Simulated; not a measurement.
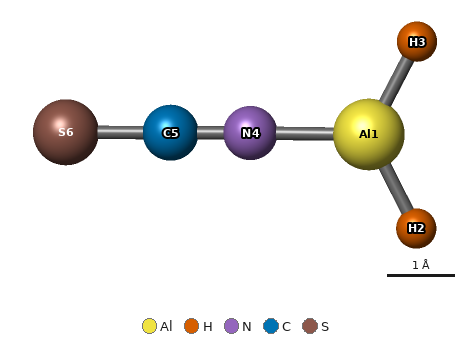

**Figure 1.** The structure as given in the input (ball-and-stick view, seen on its broad side; atoms are numbered from 1 in the order of the input). Sticks mark near contacts.

## Two runs on CH2AlNS

System: CH2AlNS (AlH2(NCS)).
Method of the first run: RKS PBE-D4/def2-TZVPD.

The geometry comes from this level: r2SCAN-D4/def2-TZVP. Text and figures count atoms from 1; the logs count them from 0 in places.

The input, the first run:
```yaml
crystal:
  periodic: [false, false, false]
  atoms:
    - {symbol: Al, position_ang: [0.656011, 1.135239, 0.000540]}
    - {symbol: H, position_ang: [2.226293, 1.050767, 0.046581]}
    - {symbol: H, position_ang: [-0.192383, 2.459476, -0.038310]}
    - {symbol: N, position_ang: [-0.239283, -0.403137, -0.016318]}
    - {symbol: C, position_ang: [-0.834629, -1.440399, -0.003922]}
    - {symbol: S, position_ang: [-1.615999, -2.801947, 0.011430]}
basis:
  gaussian: {orbitals: def2-TZVPD, initial_orbitals: start.molden}
hamiltonian: {xc: pbe, dispersion: d4}
scf: {omitted_lower_state_checks: [starts]}
output: {orbitals: {seedname: orbitals}}
```

Command:
```bash
dft run in.yaml --threads 4 --pin off --events-out ev --progress --plain --max-ram 3916MiB
```

Hardware: 4 threads of Arm Neoverse V1, 95 GiB of memory available, shared host.

Output (the first run):
```
Functional definition: PBE
  parameter kappa = 0.804
  parameter beta = 0.06672455060314922
  exchange = pbe_x(kappa = kappa, mu = beta*pi^2/3)
  correlation = pbe_c(beta = beta)
these checks for a lower state are left out or cut short: starts
1012 factors; their error is unknown
mean field evaluation 1: about -19982.5630 eV, gradient 1.3e1 eV
mean field evaluation 2: about -19982.6871 eV, gradient 1.8e-1 eV
mean field evaluation 4: about -19982.6811 eV, gradient 5.4e-4 eV
mean field -19982.68105671 eV, -734.3499840865 hartree, gradient 2.7e-5 eV, S^2 0.000000; 0 other end points of the search recorded, 0 dependent functions left out
reference -19982.68112058 eV, -734.3499864335 hartree; 22, 22 occupied and 159, 159 virtual orbitals, 1012 factors
Total energy: -19982.80755603 eV, -734.3546328508 hartree
Checks for a lower state left out: starts
```

The input of the second run differs as follows (lines with − go, lines with + come):
```diff
+total_charge: -1
+magnetization: {spin_polarized: true, initial_magnetization: 1}
```

What does this change do to the results?

The two differ by one electron: at this geometry, adding it changes the energy by −0.71 eV. The HOMO goes from −6.31 to 1.47 eV. The LUMO goes from −2.80 to 2.40 eV.

Output (the second run):
```
Functional definition: PBE
  parameter kappa = 0.804
  parameter beta = 0.06672455060314922
  exchange = pbe_x(kappa = kappa, mu = beta*pi^2/3)
  correlation = pbe_c(beta = beta)
these checks for a lower state are left out or cut short: starts
1012 factors; their error is unknown
mean field evaluation 1: about -19983.2823 eV, gradient 8.0e0 eV
mean field evaluation 2: about -19983.3800 eV, gradient 1.5e-1 eV
mean field evaluation 4: about -19983.3741 eV, gradient 8.6e-4 eV
mean field -19983.37413930 eV, -734.3754544017 hartree, gradient 2.1e-5 eV, S^2 0.754776; 0 other end points of the search recorded, 0 dependent functions left out
reference -19983.37419461 eV, -734.3754564345 hartree; 23, 22 occupied and 158, 159 virtual orbitals, 1012 factors
Total energy: -19983.52199536 eV, -734.3808880118 hartree
Checks for a lower state left out: starts
```

The two runs side by side:

| quantity | the first run | the second run |
| --- | --- | --- |
| outcome | converged | converged |
| total energy (hartree) | −734.354633 | −734.380888 |
| HOMO (eV) | −6.31 | 1.47 |
| LUMO (eV) | −2.80 | 2.40 |
| basis functions | 181 | 181 |
| ⟨S²⟩ | – | 0.755 |
| wall time (shared host) | 1.6 s | 2.9 s |

For the second run: The highest filled orbital lies above zero: either the extra electron isn't bound at this level, or the self-interaction error of the functional lifts the level.
